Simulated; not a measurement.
**Phonons of V2Mo in the C11b ordering**

The plan: relax V2Mo in the C11b ordering, check its phonons, and, if the lattice is stable, compute its Eliashberg function and ρ(T).

Program: an electronic-structure code. Level of theory: DFT PBE, scalar-relativistic, plane waves, PAW. Results are calculated unless marked as measured.

The structure was built from a prototype and need not be the compound's stable phase.

## Step 1: The starting structure

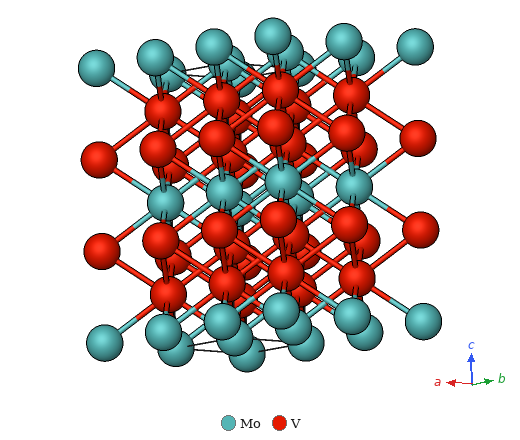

The starting structure, seen from a free direction (molybdenum teal, vanadium red). 2×3×1 cells are drawn. This picture shows the conventional cell, with its axes. Some periodic images of atoms are drawn too.

## Step 2: Relaxation

The structure is brought to rest under this functional.

input.yaml

```yaml
crystal:
  lattice:
    - [3.06456, 0.0, 0.0]
    - [0.0, 3.06456, 0.0]
    - [1.53228, 1.53228, 4.59685]
  atoms:
    - { symbol: Mo, position: [0.0, 0.0, 0.0] }
    - { symbol: V, position: [0.66666667, 0.66666667, 0.66666667] }
    - { symbol: V, position: [0.33333333, 0.33333333, 0.33333333] }
kpoints:
  mp_grid: { grid: [10, 10, 10] }
hamiltonian:
  xc: pbe
scf:
  occupations: { method: gaussian, width: 0.1 }
output:
  forces: true
  stress: true
  eigenvalues: true
relax:
  adjacent_minimum: "off"
  f_tol: 0.005
  max_steps: 80
  cell: { stress_tol: 0.05 }
```

Command:

```console
$ dft run input.yaml --threads 4 --pin off --max-ram 8192MiB --backend cpu --events-out ev --progress --plain --runs-dir out
```

Numbers of over 12 decimals in the logs are rounded to 6 here.

Log:

```text
Engine: dft, aarch64-unknown-linux-gnu
Pseudopotentials: kind: paw
Pseudopotential: Mo, paw, valence charge 14, recommended cutoff 420 eV (normal), Mo.paw
Pseudopotential: V, paw, valence charge 13, recommended cutoff 420 eV (normal), V.paw
Functional definition: PBE
  parameter kappa = 0.804
  parameter beta = 0.066725
  exchange = pbe_x(kappa = kappa, mu = beta*pi^2/3)
  correlation = pbe_c(beta = beta)
Crystal: 3 atoms, lattice volume = 43.171 Å³
Basis set: ecut = 420 eV, 859 PW (Γ), exchange–correlation on 48×48×72 points (8 copies of the dense FFT grid, shifted against one another)
Bands: 24, of which v1, the nominal top of the filled ones, is band 20 counted from 1 (19 counted from 0)
Symmetry: 16 space group operations
Space group: I4/mmm (ITA 139), of the structure as read, at distance tolerance 3.5e-5 Å
k-points: 102 of 1000
Non-local potential: Mo, projectors of the file, l = 0: 3, l = 1: 2, l = 2: 2, l = 3: 1
Non-local potential: V, projectors of the file, l = 0: 3, l = 1: 2, l = 2: 3, l = 3: 1
PAW form: soft (Blöchl's): semilocal exchange-correlation on the pseudo side does not see the compensation charge
PAW one-centre angular grid: Mo, 590 points (default); XC on 64 Gauss nodes
PAW one-centre angular grid: V, 590 points (default); XC on 64 Gauss nodes
Initial density: superposition of atomic densities (neutral atoms: chi_scale 0, normalization atom), corrected by the library's trained network
Initial wavefunctions: pseudopotential atomic-orbital guess
Functional: x = pbe(κ = 0.804, μ = 0.219515), c = pbe(β = 0.066725)
SCF iter   1: F=—  HF=-10781.099609 eV  |F-HF|=—  |Δ(HF+E_count)|=         —  Δρ=4.42e-3  dr2=4.36e-3  ethr=1.77e-3  ⟨swp⟩=3.2  Hψ=8265  notcnv=0
preconditioner: auto → Kerker (q_TF=auto, 2.694 Å⁻¹)  [metal: Δε(μ)=0.002 eV  Ē_g=3.371 eV  σ=0.100 eV  W_gap=0.01  n_scr=10 (ndim 8)  ℏωp=22.6 eV  f_vac=0.000  D(μ)=4.38/eV (n_scr^D=54)]
SCF iter   2: F=—  HF=-10781.100654 eV  |F-HF|=—  |Δ(HF+E_count)|=   1.05e-3  Δρ=2.33e-3  dr2=1.20e-3  ethr=1.09e-5  ⟨swp⟩=2.0  Hψ=4028  notcnv=0
SCF iter   3: F=—  HF=-10781.100625 eV  |F-HF|=—  |Δ(HF+E_count)|=   2.94e-5  Δρ=5.63e-4  dr2=1.05e-4  ethr=3.00e-6  ⟨swp⟩=2.4  Hψ=3182  notcnv=0
SCF iter   4: F=—  HF=-10781.100617 eV  |F-HF|=—  |Δ(HF+E_count)|=   7.23e-6  Δρ=1.26e-4  dr2=5.41e-6  ethr=2.62e-7  ⟨swp⟩=2.1  Hψ=3145  notcnv=0
SCF iter   5: F=—  HF=-10781.100613 eV  |F-HF|=—  |Δ(HF+E_count)|=   4.27e-6  Δρ=3.22e-5  dr2=3.60e-7  ethr=1.35e-8  ⟨swp⟩=2.1  Hψ=3264  notcnv=0
SCF iter   6: F=-10781.100613 eV  HF=-10781.100613 eV  |F-HF|=2.26e-10  |Δ(HF+E_count)|=   3.64e-8  Δρ=4.50e-6  dr2=4.95e-9  ethr=2.50e-10  ⟨swp⟩=4.3  Hψ=7915  notcnv=0
SCF 1 converged in 6 iterations: F = -10781.100613 eV  dr2 = 4.95e-9
  greatest PAW one-centre occupation: 1.000 electrons in one spin orbital (limit 2), on the V atom at site 2 (counted from 0), in its partial waves of l = 0
relax step   1: F+E_penalty+E_count = -10781.10061298 eV  Δ(F+E_penalty+E_count) = +0.000e0 eV  max|allowed force component| = 6.841e-2 eV/Å  Δτ_max = 0.0000 Å  P = -3.586 GPa  Ω = 43.171 Å³  (6 SCF iters, dr2 threshold 1.00e-7 eV, accepted)
Crystal: 3 atoms, lattice volume = 41.905 Å³
Basis set: ecut = 420 eV, 779 PW (Γ), exchange–correlation on 48×48×72 points (8 copies of the dense FFT grid, shifted against one another)
Initial density: handed on by an earlier stage of this run
Initial wavefunctions: those handed on with the density
iter 1 solved again at ethr=5.12e-5 eV; its pass at ethr=3.10e-3 eV (dr2=2.05e-2 eV) is discarded
SCF iter   1: F=—  HF=-10781.107264 eV  |F-HF|=—  |Δ(HF+E_count)|=         —  Δρ=4.49e-3  dr2=2.05e-2  ethr=5.12e-5  ⟨swp⟩=1.0  Hψ=13593  notcnv=0
preconditioner: auto → Kerker (q_TF=auto, 2.707 Å⁻¹)  [metal: Δε(μ)=0.008 eV  Ē_g=3.478 eV  σ=0.100 eV  W_gap=0.05  n_scr=10 (ndim 8)  ℏωp=22.9 eV  f_vac=0.000  D(μ)=4.14/eV (n_scr^D=54)]
SCF iter   2: F=—  HF=-10781.105906 eV  |F-HF|=—  |Δ(HF+E_count)|=   1.36e-3  Δρ=1.64e-3  dr2=2.68e-3  ethr=5.12e-5  ⟨swp⟩=1.4  Hψ=2505  notcnv=0
SCF iter   3: F=—  HF=-10781.105720 eV  |F-HF|=—  |Δ(HF+E_count)|=   1.86e-4  Δρ=4.08e-4  dr2=7.09e-5  ethr=6.70e-6  ⟨swp⟩=2.0  Hψ=2891  notcnv=0
SCF iter   4: F=—  HF=-10781.105718 eV  |F-HF|=—  |Δ(HF+E_count)|=   2.06e-6  Δρ=7.20e-5  dr2=1.61e-6  ethr=1.77e-7  ⟨swp⟩=2.4  Hψ=3363  notcnv=0
iter 5 did not close the SCF: its close was put off for the readings that it lacked (scf_convergence_deferred on its scf_iter line)
SCF iter   5: F=-10781.105718 eV  HF=-10781.105718 eV  |F-HF|=4.27e-8  |Δ(HF+E_count)|=   1.22e-7  Δρ=2.11e-5  dr2=1.59e-7  ethr=4.03e-9  ⟨swp⟩=2.4  Hψ=3887  notcnv=0
SCF iter   6: F=-10781.105718 eV  HF=-10781.105718 eV  |F-HF|=7.43e-9  |Δ(HF+E_count)|=   6.03e-9  Δρ=4.16e-6  dr2=9.74e-9  ethr=3.98e-10  ⟨swp⟩=2.2  Hψ=8237  notcnv=0
SCF 2 converged in 6 iterations: F = -10781.105718 eV  dr2 = 9.74e-9
relax step   2: F+E_penalty+E_count = -10781.10571807 eV  Δ(F+E_penalty+E_count) = -5.105e-3 eV  max|allowed force component| = 7.071e-2 eV/Å  Δτ_max = 0.0048 Å  P = +2.594 GPa  Ω = 41.905 Å³  energy of the carried Pulay correction = +5.825e-4 eV  (6 SCF iters, dr2 threshold 3.00e-7 eV, accepted)
Crystal: 3 atoms, lattice volume = 42.427 Å³
Basis set: ecut = 420 eV, 787 PW (Γ), exchange–correlation on 48×48×72 points (8 copies of the dense FFT grid, shifted against one another)
iter 1 solved again at ethr=7.49e-6 eV; its pass at ethr=3.10e-3 eV (dr2=3.00e-3 eV) is discarded
SCF iter   1: F=—  HF=-10781.109930 eV  |F-HF|=—  |Δ(HF+E_count)|=         —  Δρ=1.71e-3  dr2=2.88e-3  ethr=7.49e-6  ⟨swp⟩=2.2  Hψ=12280  notcnv=0
preconditioner: auto → Kerker (q_TF=auto, 2.702 Å⁻¹)  [metal: Δε(μ)=0.007 eV  Ē_g=3.441 eV  σ=0.100 eV  W_gap=0.04  n_scr=10 (ndim 8)  ℏωp=22.8 eV  f_vac=0.000  D(μ)=4.27/eV (n_scr^D=54)]
SCF iter   2: F=—  HF=-10781.109753 eV  |F-HF|=—  |Δ(HF+E_count)|=   1.77e-4  Δρ=6.50e-4  dr2=3.80e-4  ethr=7.21e-6  ⟨swp⟩=1.4  Hψ=2499  notcnv=0
SCF iter   3: F=—  HF=-10781.109727 eV  |F-HF|=—  |Δ(HF+E_count)|=   2.54e-5  Δρ=1.66e-4  dr2=1.09e-5  ethr=9.51e-7  ⟨swp⟩=2.0  Hψ=2896  notcnv=0
SCF iter   4: F=—  HF=-10781.109731 eV  |F-HF|=—  |Δ(HF+E_count)|=   3.60e-6  Δρ=3.08e-5  dr2=2.91e-7  ethr=2.73e-8  ⟨swp⟩=2.2  Hψ=3214  notcnv=0
iter 5 did not close the SCF: its close was put off for the readings that it lacked (scf_convergence_deferred on its scf_iter line)
SCF iter   5: F=-10781.109731 eV  HF=-10781.109731 eV  |F-HF|=3.31e-9  |Δ(HF+E_count)|=   2.27e-8  Δρ=8.72e-6  dr2=2.44e-8  ethr=7.27e-10  ⟨swp⟩=2.6  Hψ=4057  notcnv=0
SCF iter   6: F=-10781.109731 eV  HF=-10781.109731 eV  |F-HF|=6.38e-10  |Δ(HF+E_count)|=  9.88e-10  Δρ=1.42e-6  dr2=1.00e-9  ethr=6.09e-11  ⟨swp⟩=1.8  Hψ=7495  notcnv=0
SCF 3 converged in 6 iterations: F = -10781.109731 eV  dr2 = 1.00e-9
relax step   3: F+E_penalty+E_count = -10781.10973087 eV  Δ(F+E_penalty+E_count) = -4.013e-3 eV  max|allowed force component| = 4.309e-3 eV/Å  Δτ_max = 0.0026 Å  P = -0.074 GPa  Ω = 42.427 Å³  energy of the carried Pulay correction = +3.406e-4 eV  (6 SCF iters, dr2 threshold 3.00e-7 eV, accepted)
[...]
relax step   4: F+E_penalty+E_count = -10781.10974273 eV  Δ(F+E_penalty+E_count) = -1.187e-5 eV  max|allowed force component| = 2.783e-3 eV/Å  Δτ_max = 0.0002 Å  P = -0.006 GPa  Ω = 42.412 Å³  energy of the carried Pulay correction = +3.474e-4 eV  (6 SCF iters, dr2 threshold 1.36e-8 eV, accepted)
Initial wavefunctions: pseudopotential atomic-orbital guess (no wavefunctions were taken with the density)
iter 1 solved again at ethr=2.69e-8 eV; its pass at ethr=3.10e-3 eV (dr2=1.08e-5 eV) is discarded
SCF iter   1: F=—  HF=-10781.109386 eV  |F-HF|=—  |Δ(HF+E_count)|=         —  Δρ=3.96e-5  dr2=8.49e-8  ethr=2.69e-8  ⟨swp⟩=3.0  Hψ=14876  notcnv=0
preconditioner: auto → Kerker (q_TF=auto, 2.702 Å⁻¹)  [metal: Δε(μ)=0.005 eV  Ē_g=3.440 eV  σ=0.100 eV  W_gap=0.03  n_scr=10 (ndim 8)  ℏωp=22.8 eV  f_vac=0.000  D(μ)=4.26/eV (n_scr^D=54)]
SCF iter   2: F=—  HF=-10781.109385 eV  |F-HF|=—  |Δ(HF+E_count)|=   4.22e-7  Δρ=2.18e-5  dr2=4.25e-8  ethr=2.12e-10  ⟨swp⟩=2.0  Hψ=4482  notcnv=0
SCF iter   3: F=—  HF=-10781.109385 eV  |F-HF|=—  |Δ(HF+E_count)|=   3.03e-8  Δρ=3.44e-6  dr2=3.28e-9  ethr=1.06e-10  ⟨swp⟩=2.0  Hψ=4230  notcnv=0
SCF iter   4: F=—  HF=-10781.109385 eV  |F-HF|=—  |Δ(HF+E_count)|=  3.75e-10  Δρ=9.46e-7  dr2=2.82e-10  ethr=8.19e-12  ⟨swp⟩=2.2  Hψ=3224  notcnv=0
iter 5 did not close the SCF: its close was put off for the readings that it lacked (scf_convergence_deferred on its scf_iter line)
SCF iter   5: F=-10781.109385 eV  HF=-10781.109385 eV  |F-HF|=1.27e-11  |Δ(HF+E_count)|=  1.29e-10  Δρ=2.50e-7  dr2=2.40e-11  ethr=1.00e-12  ⟨swp⟩=2.4  Hψ=3752  notcnv=0
SCF iter   6: F=-10781.109385 eV  HF=-10781.109385 eV  |F-HF|=1.82e-12  |Δ(HF+E_count)|=    0.00e0  Δρ=3.55e-8  dr2=4.94e-13  ethr=1.00e-12  ⟨swp⟩=3.2  Hψ=9228  notcnv=0
SCF 5 converged in 6 iterations: F = -10781.109385 eV  dr2 = 4.94e-13
relax step   5: F+E_penalty+E_count = -10781.10938515 eV  Δ(F+E_penalty+E_count) = +3.576e-4 eV  max|allowed force component| = 2.835e-3 eV/Å  Δτ_max = 0.0000 Å  P = -0.003 GPa  Ω = 42.412 Å³  stress off target by 3.75e-3 GPa  SCF on the basis re-selected at this cell (its energy is not comparable with the rows above)  (6 SCF iters)
basis re-selected at this cell: Δ(F+E_penalty+E_count) = +3.576e-4 eV, ΔP = +0.003 GPa vs the last step (what re-selecting the basis moved, of the pressure what is left beyond the Pulay correction that the steps carried, after the strain that the cell walked since its last selection, with what the two solves' SCF thresholds leave and, on support functions, any second-order correction that the steps lacked; it is no m [...]
SCF converged after 6 iterations
Free energy (F): -10781.109385 eV
Harris-Foulkes:  -10781.109385 eV  (|F-HF|=1.82e-12)
Internal energy: -10781.088109 eV  (E = F + TS)
E sigma→0 (E₀):  -10781.098747 eV
Entropy (-TS):   -0.021276 eV (-7.092 meV/atom)
Fermi energy:    18.060319 eV
--- Per-component energies (eV) ---
  E_band       = -337.720111
  E_kinetic    = 1114.996679
  E_local      = -2568.643199  (includes V_loc(G=0)·N_el)
  E_nonlocal   = 51.685144
  E_hartree    = 1082.044857
  E_xc         = -444.984473
  E_vxc        = -560.576991  (∫ρ·V_xc dr)
  E_paw        = -5426.618868  (= ΣΔE_a)
  E_vpaw       = -539.272061  (= ΣTr[D̂ρ^β])
  E_aug_tail   = 0.000596  (compensation charges beyond the density's cutoff)
  E_ewald      = -4589.568845
  E_smearing   = -0.021276  (= −TS)
  E_closure    = -0.000000  (closes the sum)
  Σ components = -10781.109385   (vs F -10781.109385, Δ=0.00e0)
--- Forces (eV/Å), atoms counted from 1 ---
  atom   1  Mo    -0.00000000     0.00000000     0.00000000
  atom   2  V     -0.00000000     0.00000000    -0.00283481
  atom   3  V      0.00000000     0.00000000     0.00283481
  max |Σ_I F_I| component: 9.47e-30 eV/Å
--- Stress (GPa, compression-positive) ---
       -0.003749      -0.000000      -0.000000
       -0.000000      -0.003749       0.000000
       -0.000000       0.000000      -0.000569
  P = ⅓ Tr σ = -0.0027 GPa (-0.027 kbar)
--- Band table (eV; the first three rows and the last of 102) ---
  k-point 0: bands = [... 16 lower, 16.2071, 18.1003, 18.1003, 18.1258, 19.6514, 19.6514, 19.7114, 19.7114]
  k-point 1: bands = [... 16 lower, 16.3999, 18.0859, 18.0859, 18.1615, 19.2149, 19.2149, 20.2302, 20.2302]
  k-point 2: bands = [... 16 lower, 16.8445, 18.0466, 18.0466, 18.2675, 18.8513, 18.8513, 20.0579, 20.0845]
  k-point 101: bands = [... 16 lower, 16.8172, 16.9440, 17.0591, 18.6430, 19.1894, 20.4428, 20.5205, 20.6411]
--- Relaxed structure (4 steps of the walk, 4 accepted, 1 SCFs on fresh bases) ---
  F+E_penalty+E_count = -10781.10938515 eV   max|allowed force component| = 2.835e-3 eV/Å   (the final SCF, on the basis selected at the relaxed cell)
  cell:  # Å, volume = 42.4117 Å³
    - [3.046949, 0.0, 0.0]
    - [0.0, 3.046949, 0.0]
    - [1.523475, 1.523475, 4.568308]
  atoms:
    - { symbol: Mo, position: [0, 0, 0] }
    - { symbol: V, position: [0.666442, 0.666442, 0.667116] }
    - { symbol: V, position: [0.333558, 0.333558, 0.332884] }
```

It took 7 s on 4 threads of Arm Neoverse V2, shared host; peak memory 0.42 GiB; 26 s of CPU time.

This run has no spin polarisation, although V can carry a moment.

The steps of the relaxation:

```tsv
step	energy less that of the first step (eV)	largest force component (eV/Å)	pressure (GPa)	volume (Å³)
1	0.0000	0.0684	-3.59	43.17
2	-0.0051	0.0707	2.59	41.91
3	-0.0091	0.0043	-0.07	42.43
4	-0.0091	0.0028	-0.01	42.41
5*	-0.0088	0.0028	0.00	42.41
```

Relaxation steps marked * repeat the geometry before them on a plane-wave basis chosen anew for their cell, so energy and pressure can jump there.

The run keeps the 16 symmetry operations that it works with, so distortions that break them were not tested.

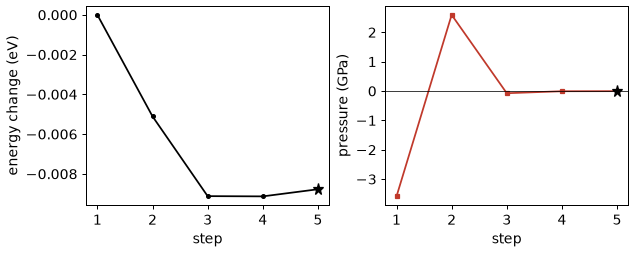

Energy and pressure along the relaxation. Stars mark steps on a basis chosen anew.

```tsv
conventional cell, symmetrised	before	after	change
a (Å)	3.065	3.047	-0.6 %
b (Å)	3.065	3.047	-0.6 %
c (Å)	9.194	9.137	-0.6 %
volume (Å³/atom)	14.39	14.14	-1.8 %
```

Final coordinates:

```xyz
3
Lattice="3.0469 0.0000 0.0000 0.0000 3.0469 0.0000 1.5235 1.5235 4.5683" Properties=species:S:1:pos:R:3 pbc="T T T"
Mo    0.0000    0.0000    0.0000
V     3.0469    3.0469    3.0476
V     1.5235    1.5235    1.5207
```

This step gave:

```yaml
pressure: -0.002689 GPa
volume_per_atom: 14.14 Å³
metallic_on_mesh: yes
gap_on_the_k_mesh: 0 eV
```

The largest force is now 0.0028 eV/Å and the largest stress component 0.0037 GPa.

## Step 3: Relaxing tightly for phonons

Phonons are second derivatives about the minimum, so the remaining forces must be small: the thresholds are tightened.

input.yaml

```yaml
crystal:
  lattice:
    - [3.0469492265, 0.0, 0.0]
    - [0.0, 3.0469492265, 0.0]
    - [1.5234746133, 1.5234746133, 4.5683076304]
  atoms:
    - { symbol: Mo, position: [0.0, 0.0, 0.0] }
    - { symbol: V, position: [0.6664418713, 0.6664418713, 0.6671162573] }
    - { symbol: V, position: [0.3335581287, 0.3335581287, 0.3328837427] }
kpoints:
  mp_grid: { grid: [10, 10, 10] }
hamiltonian:
  xc: pbe
scf:
  occupations: { method: methfessel_paxton, width: 0.2 }
output:
  forces: true
  stress: true
  eigenvalues: true
relax:
  adjacent_minimum: "off"
  f_tol: 0.001
  max_steps: 60
  cell: { stress_tol: 0.01 }
```

Log:

```text
[the first part of the log is left out]
  E_vxc        = -560.587279  (∫ρ·V_xc dr)
  E_paw        = -5426.620154  (= ΣΔE_a)
  E_vpaw       = -539.274944  (= ΣTr[D̂ρ^β])
  E_aug_tail   = 0.000596  (compensation charges beyond the density's cutoff)
  E_ewald      = -4589.857888
  E_smearing   = -0.005319  (= −TS)
  E_closure    = 0.000000  (closes the sum)
  Σ components = -10781.101027   (vs F -10781.101027, Δ=0.00e0)
--- Forces (eV/Å), atoms counted from 1 ---
  atom   1  Mo     0.00000000    -0.00000000     0.00000000
[...]
-0.000000      -0.000000      -0.000149
  P = ⅓ Tr σ = 0.0006 GPa (0.006 kbar)
--- Band table (eV; the first three rows and the last of 102) ---
[...]
--- Relaxed structure (3 steps of the walk, 3 accepted, 1 SCFs on fresh bases) ---
[...]
cell:  # Å, volume = 42.4035 Å³
    - [3.046632, 0, -1.667255611681358e-11]
    - [0, 3.046632, -1.6672556123116885e-11]
    - [1.523316, 1.523316, 4.568376]
  atoms:
    - { symbol: Mo, position: [0, 0, 0] }
    - { symbol: V, position: [0.666430, 0.666430, 0.667140] }
    - { symbol: V, position: [0.333570, 0.333570, 0.332860] }
```

Wall time 4.9 s (4 threads); peak memory 0.42 GiB; 18 s of CPU time.

Little changed from the start: no atom moved by 0.005 Å and no cell edge by 0.1 %.

This step gave:

```
pressure        : 5.89e-4 GPa
volume per atom : 14.13 Å³
```

The largest force is now 2.1e-4 eV/Å and the largest stress component 9.6e-4 GPa, small enough for phonons.

[end of part 1 of 3]

[Logs are printed without paths, hosts, clocks, repeated set-up lines and the standing remarks that a program may print on its own settings, such as how far it seeks lower states.]

[Hosts, paths, dates, database ids (printed as entryN), source tags and the programs' standing remarks are cut or masked in the printed files.]
